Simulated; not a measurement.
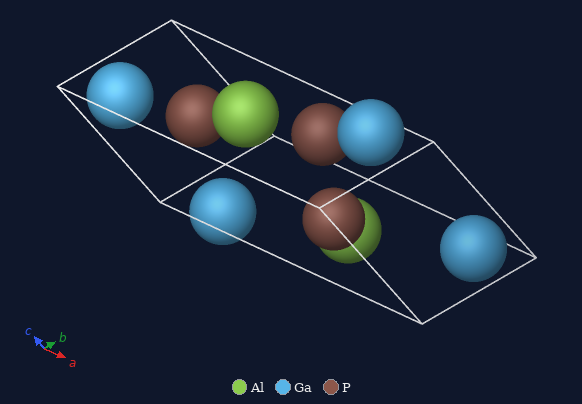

An orthographic spheres-only view of the structure, slightly off an axis. The wireframe shows the simulation cell.

Input used:
```yaml
crystal:
  lattice:
    - [-1.9473321, 1.9473321, 8.2576623]
    - [1.9473321, -1.9473321, 8.2576623]
    - [1.9473321, 1.9473321, -8.2576623]
  atoms:
    - { symbol: Al, position: [0.5, 0.5, 0.0] }
    - { symbol: Ga, position: [0.833325, 0.833325, 0.0] }
    - { symbol: Ga, position: [0.166675, 0.166675, 0.0] }
    - { symbol: P, position: [0.417036, 0.917036, 0.5] }
    - { symbol: P, position: [0.082964, 0.582964, 0.5] }
    - { symbol: P, position: [0.75, 0.25, 0.5] }
basis:
  ecutwfc: 420
kpoints:
  mp_grid: { grid: [10, 10, 10] }
  band_path:
    path:
      - [[0.0, 0.0, 0.0], [0.0, 0.0, 0.5], [0.25, 0.25, 0.25], [0.0, 0.5, 0.0], [0.0, 0.0, 0.0], [0.5, 0.5, -0.5], [0.26390291, 0.73609709, -0.26390291]]
      - [[-0.26390291, 0.26390291, 0.26390291], [0.0, 0.0, 0.0]]
      - [[0.0, 0.0, 0.5], [-0.02780583, 0.02780583, 0.5]]
      - [[0.5, 0.5, -0.02780583], [0.5, 0.5, -0.5]]
    npoints: 14
hamiltonian:
  xc: pbe
scf:
  occupations: { method: gaussian, width: 0.02 }
  n_extra_bands: 15
output:
  forces: true
  stress: true
  eigenvalues: true
  populations: true
  dos: { projected: true, de: 0.02, nscf_kmesh: { grid: [15, 15, 15] } }
  bader: true
  write_density: true
  write_potential: true
  elf: true
  volumetric_format: npy
```
Run as:
```sh
dft run input.yaml --threads 4 --pin off --max-ram 8192MiB --backend cpu --events-out ev --progress --plain --runs-dir out
```

Method: DFT PBE, scalar-relativistic, plane waves, PAW; 420 eV cutoff, k-points on a 10×10×10 grid, Gaussian smearing of 0.02 eV, no spin polarisation.

> State the Bader charges by element.

Al +2.09 e; Ga +0.84 e; P -1.47 to -0.84 e.

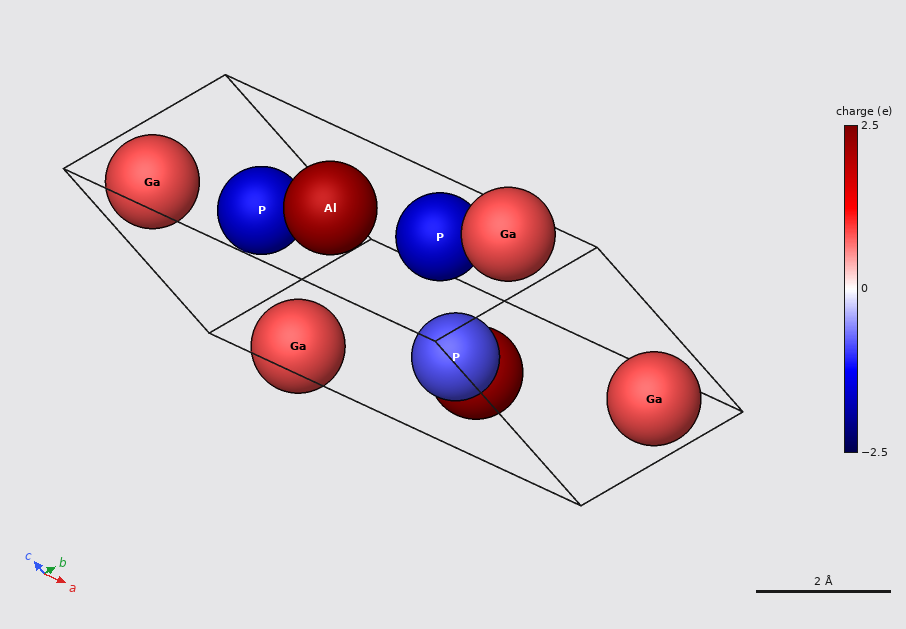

The atoms coloured by those charges.

Its origin is a structure type filled with these elements by a generator (whether the compound takes this form wasn't checked). Earlier steps of the study, as a rule a relaxation of our own, may have changed the cell and positions, so they can lie some per cent off the listed ones. It was the input of a calculation with the program.

The PBE single point behind this (6 atoms in its input) took 41 s of wall time on 4 threads of Intel Xeon 6975P-C (Granite Rapids), with a peak memory of 1.1 GiB. The host was shared with other jobs. The program was a development build.
